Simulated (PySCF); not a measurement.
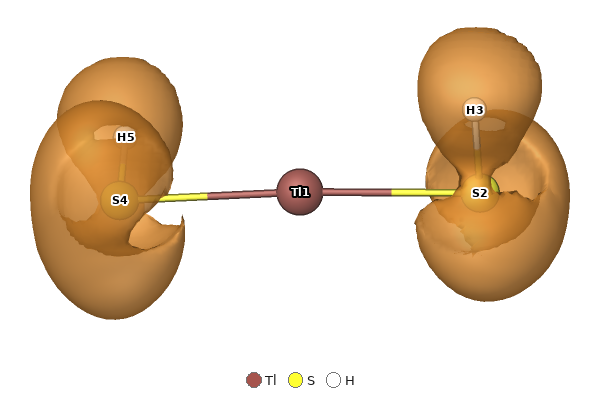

*H$_{2}$S$_{2}$Tl (charge +1). Isosurface of the ELF at 0.8 (orange), seen at a tilt. Only the valence region is drawn (cores and ρ < 0.01 e/Å³ removed).*

Core potentials replace the inner electrons of Tl.

Level of theory: RKS PBE, Tl def2-SVP with ECP60, S def2-SVP, H def2-SVP; non-relativistic Hamiltonian with scalar-relativistic core potentials where named; density fitting (PySCF).

The calculation's input:

```
mol = gto.M(atom='''
Tl    -0.24463     0.00000    -0.00000
S     -0.30787     0.07752     2.41333
H      0.67170     1.03667     2.44640
S     -0.30787    -0.07752    -2.41333
H      0.67170    -1.03667    -2.44640''',
    basis={'Tl': 'def2-SVP', 'S': 'def2-SVP', 'H': 'def2-SVP'},
    ecp={'Tl': 'def2-SVP'},
    charge=1, spin=0)
mf = dft.RKS(mol, xc='PBE')
mf.grids.atom_grid = (75, 302)  # f atoms: at least (60, 302), unpruned
mf = mf.density_fit()  # Tl def2-universal-JKFIT, S def2-universal-JKFIT, H def2-universal-JKFIT
mf.conv_tol = 1e-09; mf.max_cycle = 55
mf.kernel(dm0)
```

Command:

```sh
OMP_NUM_THREADS=2 python run.py
```

### What do the ELF domains correspond to?

At this value the surface marks out two joined regions spread over several atoms (H, S), in which their bonds and any lone pairs are merged.

Values along some short contacts:
Tl–S (2.42 Å): the ELF peaks at about 0.75 in the valence shell of S, 0.9 Å from its nucleus, and drops to about 0.25 between the two atoms. S–H (1.37 Å): the ELF climbs to about 1 towards the hydrogen, as it does in any bond to H.

Time and hardware: the PySCF run behind this (5 atoms in its input) took 5.2 s (wall time) on 2 threads of AMD EPYC 7B13 (Zen 3). The host was shared with other jobs, which can slow a run.
